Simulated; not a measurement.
# H5MgNSi (SMILES [NH2+]1[MgH-][SiH2]1): what the fields show

The calculation's input:

```
crystal:
  periodic: [false, false, false]
  atoms:
    - {symbol: Mg, position_ang: [-0.808721, -1.227582, 1.892040]}
    - {symbol: "N", position_ang: [-0.829537, 0.811862, 1.167472]}
    - {symbol: Si, position_ang: [0.800711, 0.707347, 2.154896]}
    - {symbol: H, position_ang: [-1.492854, 1.502211, 1.523181]}
    - {symbol: H, position_ang: [-0.707851, 1.032068, 0.177620]}
    - {symbol: H, position_ang: [-1.796590, -2.611660, 1.799201]}
    - {symbol: H, position_ang: [0.699822, 1.862187, 3.118034]}
    - {symbol: H, position_ang: [1.836961, 1.180861, 1.168254]}
basis:
  gaussian: {orbitals: def2-TZVPD}
hamiltonian: {xc: {name: PBE0}}
output: {forces: true, orbitals: {seedname: orbitals}}
```

Run with:

```sh
dft run input.yaml --threads 1 --pin off --max-ram 2610MiB --events-out events.jsonl --progress --plain --runs-dir runs
```

Geometry: PBE0-D3(BJ)/def2-SVP.

Computed with isolated molecule in a Gaussian basis; Kohn-Sham density functional theory, functional PBE0.

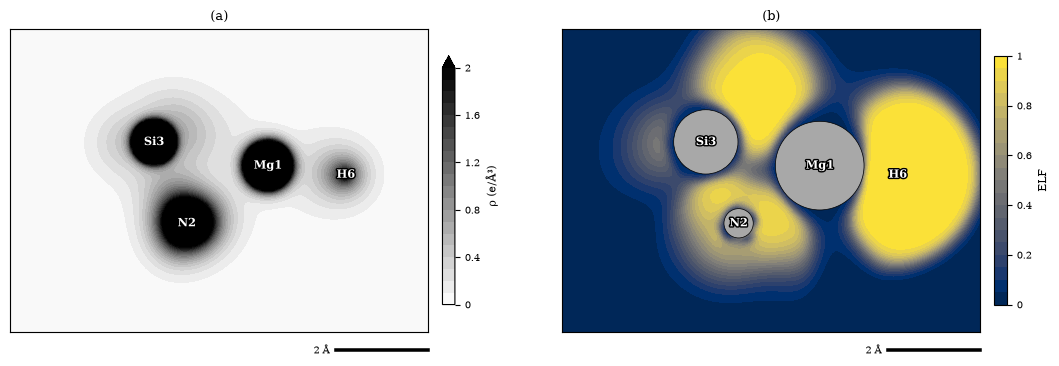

Figure 1. (a) electron density; (b) ELF on the plane of atoms N2, Mg1 and H6. Grey discs cover the atomic cores in the ELF map.

What does the map show?

Answer.
- Atoms in the plane: Mg, N, Si and H.
- Si–N (1.91 Å): the density is about 0.78 e/Å³ at the midpoint; the ELF peaks at about 0.90 between the atoms: a polar covalent bond.
- Mg–N (2.16 Å): ρ at the midpoint is about 0.35 e/Å³; the ELF peaks at about 0.90 in the valence shell of N, 0.6 Å from its nucleus, and is about 0.50 at the midpoint.
- Mg–Si (2.53 Å): the density is about 0.29 e/Å³ at the midpoint; the ELF peaks at about 0.75 in the valence shell of Si, 1.1 Å from its nucleus, and is about 0.65 at the midpoint.
- Mg–H (1.70 Å): the density is about 0.37 e/Å³ at the midpoint; the ELF climbs to about 1 towards the hydrogen.

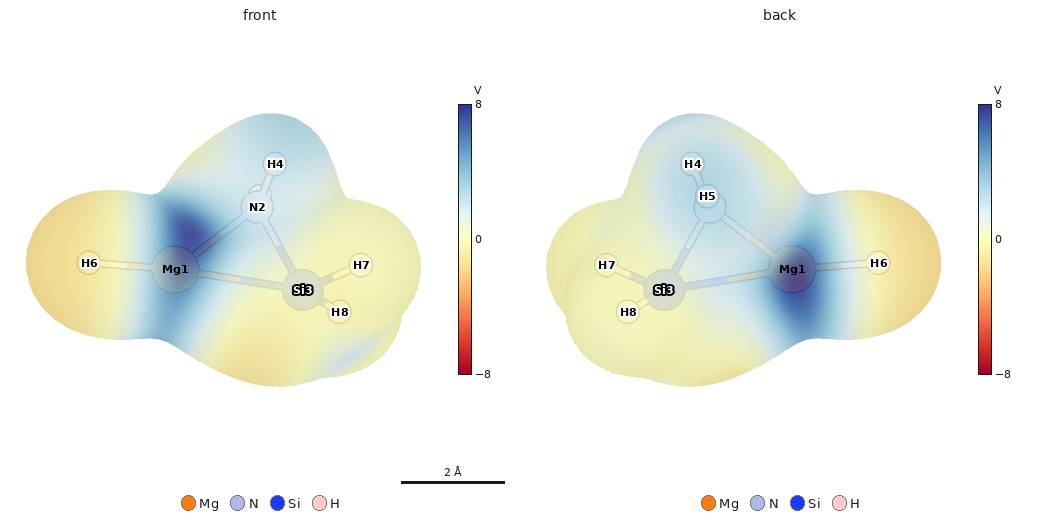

Figure 2. The electrostatic potential painted on the density surface at 0.004 e/bohr³, seen from the front and from behind; red is negative and blue positive.

Which sites attract a positive test charge, and which a negative one?

Answer. A positive charge is drawn to the negative regions and a negative charge to the positive ones. The most negative region (about −1.3 V, or −30 kcal/mol for a unit charge) lies over H6, the most positive (about +7.4 V, or +171 kcal/mol for a unit charge) over Mg1.

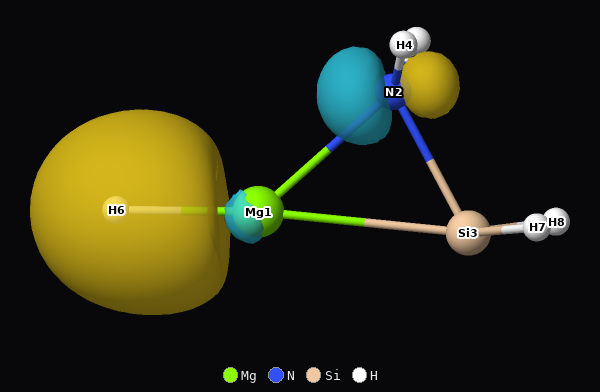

Figure 3. The HOMO−1 at ±0.15 Å⁻³ᐟ² (yellow and cyan are the two phases), seen across its widest extent.

What is the character of this orbital?

Answer. It lies mainly on H6 (about 55 %), Mg1 (about 35 %) and N2 (about 10 %). Its energy is −7.53 eV.

Timing: the run behind this (8 atoms in its input) took 12 s (wall time) on one thread of AMD EPYC (Zen 3). The host was shared with other jobs. The program was a development build.
